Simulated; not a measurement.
**CH3ClF2Si (SMILES F[SiH2]C(F)Cl): density, localisation and related maps**

The calculation's input:

```
crystal:
  periodic: [false, false, false]
  atoms:
    - {symbol: F, position_ang: [-1.413013, 1.498220, -0.133683]}
    - {symbol: Si, position_ang: [-0.077483, 0.838519, 0.434921]}
    - {symbol: C, position_ang: [0.067019, -0.905334, -0.306749]}
    - {symbol: F, position_ang: [1.171850, -1.520584, 0.225915]}
    - {symbol: Cl, position_ang: [0.244288, -0.783820, -2.069109]}
    - {symbol: H, position_ang: [-0.198028, 0.731280, 1.907079]}
    - {symbol: H, position_ang: [1.094545, 1.634286, 0.016685]}
    - {symbol: H, position_ang: [-0.796979, -1.549666, -0.130758]}
basis:
  gaussian: {orbitals: def2-TZVPP}
hamiltonian: {xc: pbe0, dispersion: d4}
output: {orbitals: {seedname: orbitals}}
```

Command:

```sh
dft run in.yaml --threads 4 --pin off --events-out ev --progress --plain --max-ram 10444MiB
```

Geometry: PBE0-D4/def2-TZVP.

All numbers below come from RKS PBE0-D4/def2-TZVPP.

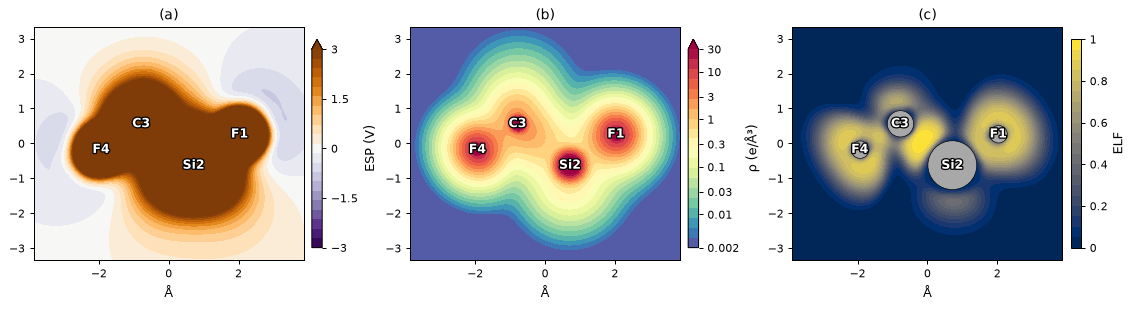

Figure 1. (a) molecular electrostatic potential; (b) electron density; (c) electron localisation function on the plane of atoms F1, Si2 and C3. Grey discs cover the atomic cores in the ELF map.

Q: Interpret the plot.

A: Atoms in the plane: F, Si and C.
C–F (1.37 Å): ρ at the midpoint is about 2.1 e/Å³, with its minimum of 1.7 e/Å³ about 0.5 Å from C; the ELF peaks at about 0.80 between the atoms (a shared but strongly polarised pair).
Si–F (1.59 Å): the density is about 1.2 e/Å³ at the midpoint; the ELF peaks at about 0.85 in the valence shell of F, 0.6 Å from its nucleus, and is about 0.55 at the midpoint.
C–Si (1.90 Å): ρ at the midpoint is about 1 e/Å³; the ELF peaks at about 1 between the atoms (a shared electron pair).
The ELF also peaks beside F4 and F1, away from the bonds: lone-pair regions.
In this plane, outside the dense part of the molecule, the potential is most negative (−0.7 V) near F1.

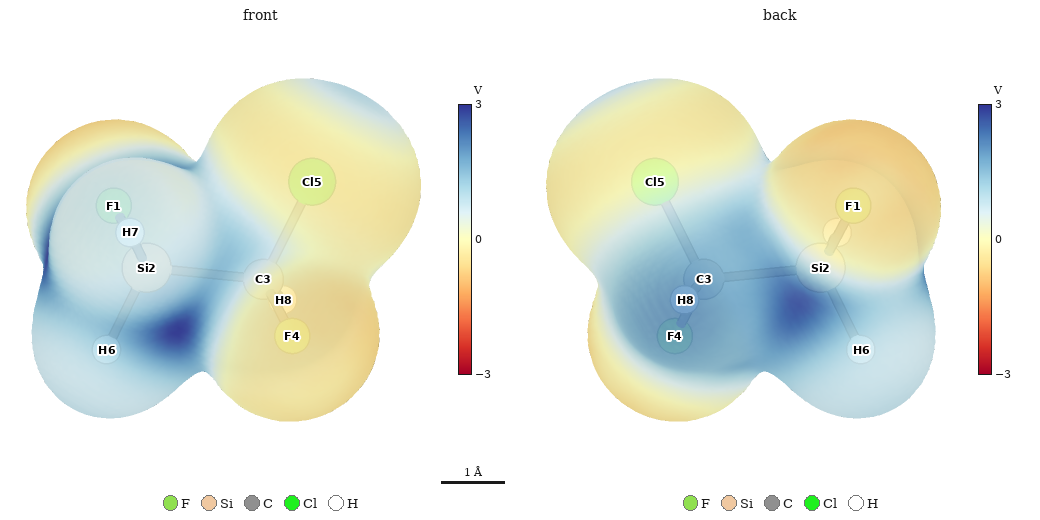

Figure 2. The molecular electrostatic potential painted on the density surface at 0.004 e/bohr³, seen from the front and from behind; the colour scale runs from red (negative) to blue (positive).

Q: Where is the surface potential most negative and most positive?

A: The most negative region (about −0.7 V) lies over F1, the most positive (about +2.8 V) over Si2. Cl5 shows a σ-hole: about +0.9 V at the tip opposite its bond, against about −0.2 V on its flanks.

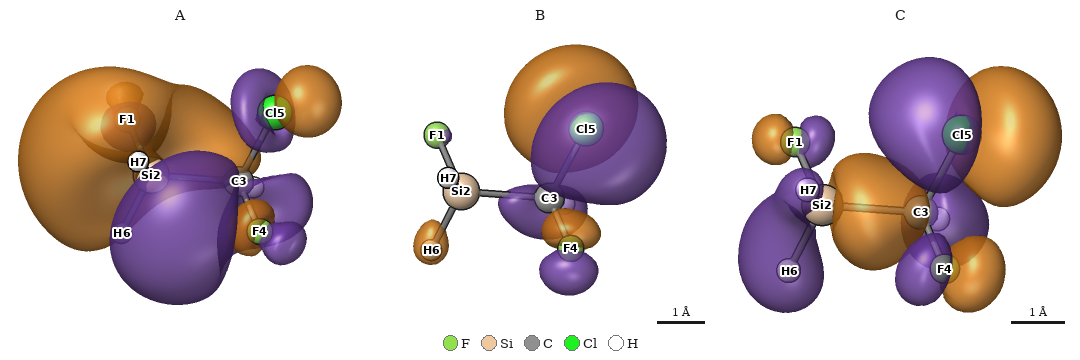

Figure 3. Three frontier orbitals at ±0.06 Å⁻³ᐟ² (orange and purple are the two phases), in no order.

Q: Order the three orbitals by energy and name them.

A: B is the HOMO−1 (−9.45 eV). Its weight (Hirshfeld) is mainly on Cl5 (about 85 %); largely a lone pair of Cl5. C is the HOMO (−8.49 eV). It lies mainly on Cl5 (about 55 %), C3 (about 15 %), Si2 (about 10 %) and F4 (about 10 %). A is the LUMO (−0.42 eV). It lies mainly on Si2 (about 50 %), C3 (about 10 %), F1 (about 10 %), F4 (about 5 %), H6 (about 5 %) and H7 (about 5 %).

Q: What is the HOMO–LUMO gap?

A: 8.07 eV between the orbital energies.

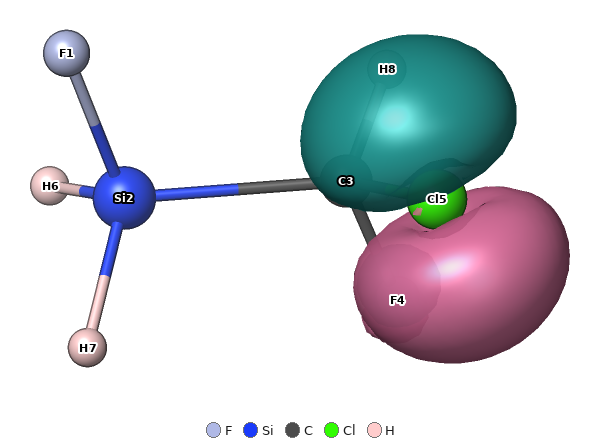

Figure 4. The HOMO−1 at ±0.2 Å⁻³ᐟ² (teal and pink are the two phases), seen from one side.

Q: What is the character of this orbital?

A: It lies mainly on Cl5 (about 85 %); largely a lone pair of Cl5. Its energy is −9.45 eV.

Time and hardware: the PBE0-D4/def2-TZVPP single point behind this (8 atoms in its input) took 2.5 s on 4 threads of Arm Neoverse V1. The host was shared with other jobs. The program was a development build.
